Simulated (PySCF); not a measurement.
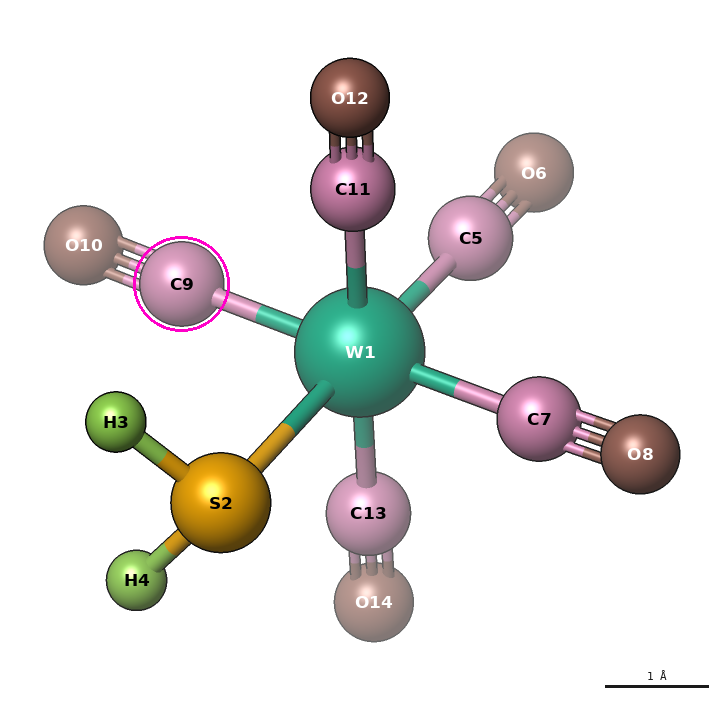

Orthographic view. Atoms fade into the background with distance from the viewer. The species is neutral and a spin singlet. The geometry was computed by an optimisation with PBE0-D3(BJ)/def2-SVP. No frequency run is at hand to confirm it as a minimum.

Question: Which atoms are bonded to the circled atom?

Answer: The circled atom is C9; it is bonded to W1, O10.

Question: What is the shortest path along bonds from the circled atom to O14?

Answer: C9–W1–C13–O14, 3 bonds; through space the two are 3.81 Å apart.

Question: Of C11 and O12, which is nearer the viewer?

Answer: O12; the bond to C11 points away from the viewer, so it looks shorter than its 1.15 Å.

Cost: the PBE0-D3(BJ)/def2-SVP geometry optimisation behind this (14 atoms in its input) took 8.7 min (wall time) on one thread of AMD EPYC, with a peak memory of 0.97 GiB. The host was shared with other jobs.
